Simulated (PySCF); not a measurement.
# C2H8B2F2Si: what the fields show

Input

```
{"job": {"kind": "nmr", "xc": "PBE0", "basis": "pcSseg-1"}, "charge": 0, "multiplicity": 1}
B      1.273844     1.602254    -0.361196
Si     1.383087    -0.304723    -0.781658
C     -0.340907    -1.128813    -0.581047
C     -0.980809    -0.801702     0.773728
B     -1.362278     0.714879     0.944355
F     -1.617512     1.271612     2.113020
F     -1.493088     1.551791    -0.070745
H      1.182357     2.422756    -1.188047
H      1.327464     1.978286     0.746381
H      2.273077    -1.092450     0.102185
H      1.813735    -0.690003    -2.139996
H     -1.003874    -0.789353    -1.377424
H     -0.252119    -2.209814    -0.686751
H     -1.890961    -1.400770     0.902395
H     -0.316429    -1.115959     1.582889
```

Launched as:

```sh
OMP_NUM_THREADS=1 python probes_run.py task.json out
```

Geometry: GFN2-xTB.

Computed with PySCF, PBE0/pcSseg-1, SCF density, gas phase, non-relativistic.

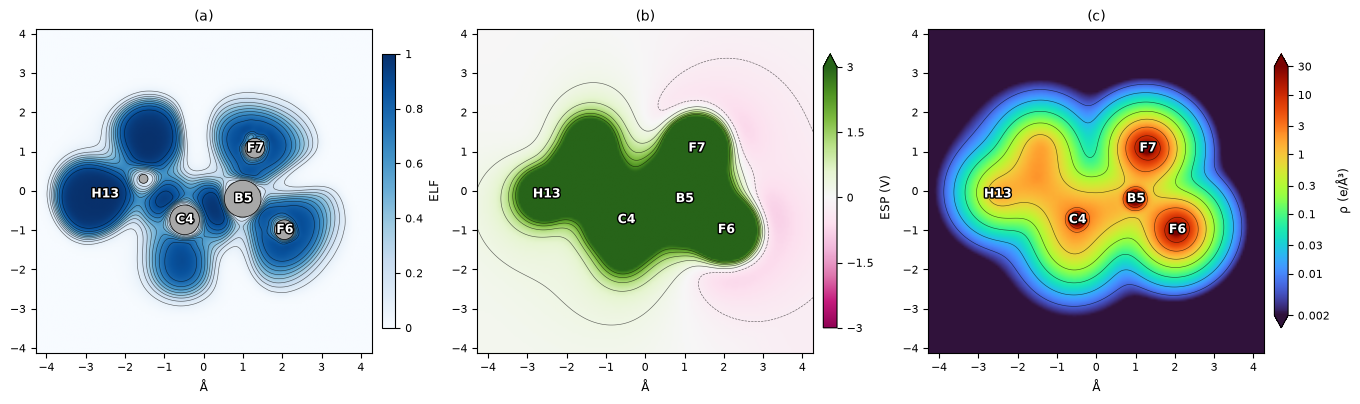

Figure 1. (a) ELF; (b) electrostatic potential; (c) total electron density on the plane of atoms F6, B5 and F7. Grey discs cover the atomic cores in the ELF map.

**What do the fields say about this system?**

- Atoms in the plane: C, B, F and H.
- B–F (1.32 Å): the density is about 2.3 e/Å³ at the midpoint; the ELF peaks at about 0.85 between the atoms (a shared but strongly polarised pair).
- C–B (1.57 Å): the density is about 1.4 e/Å³ at the midpoint; the ELF peaks at about 1 between the atoms; a shared electron pair.
- The ELF also peaks beside F6 and F7, away from the bonds: lone-pair regions.
- In this plane, outside the dense part of the molecule, the potential is most negative (−0.8 V) near F6.

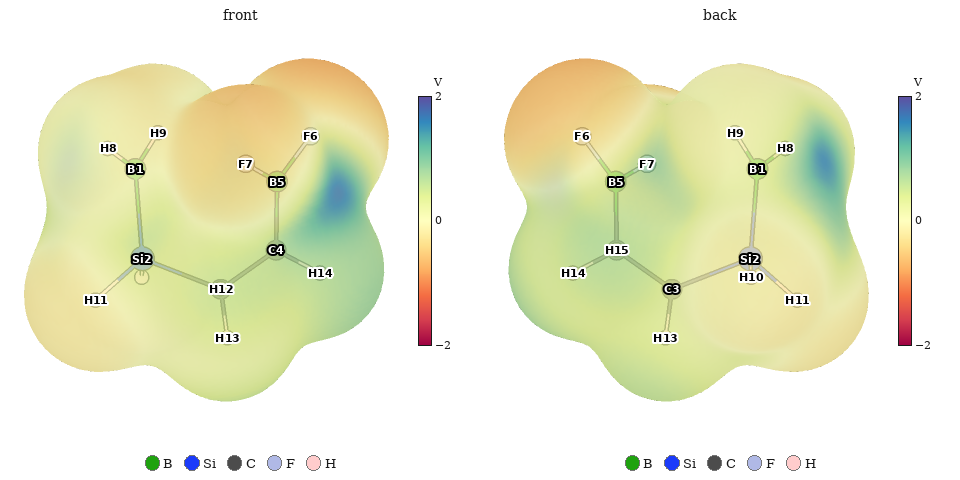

Figure 2. The molecular electrostatic potential painted on the density surface at 0.001 e/bohr³, seen from the front and from behind; the colour scale runs from red (negative) to blue (positive).

**Which sites attract a positive test charge, and which a negative one?**

A positive charge is drawn to the negative regions and a negative charge to the positive ones. The most negative region (about −0.7 V) lies over F6, the most positive (about +1.6 V) over B1 and B5.

Time and hardware: the PBE0/pcSseg-1 NMR shielding run behind this (15 atoms in its input) needed 29 s of wall time on one thread of Arm Neoverse V1, with a peak memory of 0.75 GiB. The host was shared with other jobs, which can slow a run.
